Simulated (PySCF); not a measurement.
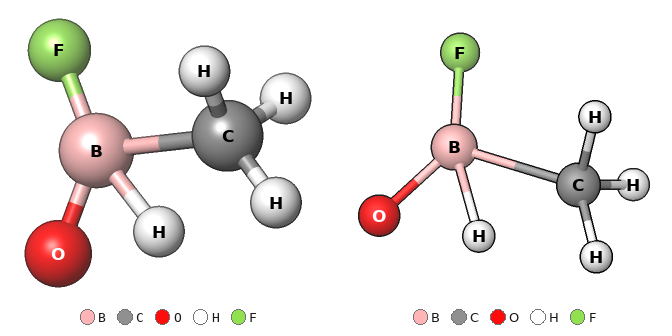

Simulated data, not a measurement (program: PySCF).

Both panels show the same species.

Geometry: start.

What is the molecular formula?

Answer. CH₄BFO, 8 atoms: 1 carbon, 4 hydrogen, 1 boron, 1 fluorine and 1 oxygen.

How many bonds of each kind are drawn?

Answer. 3 C–H, 1 C–B, 1 B–F, 1 B–H, 1 B–O. Sticks follow a distance rule.

The PBE0-D4/def2-SVP run behind this (8 atoms in its input) took 47 s of wall time on 4 threads of Arm Neoverse V2. The host was shared with other jobs.
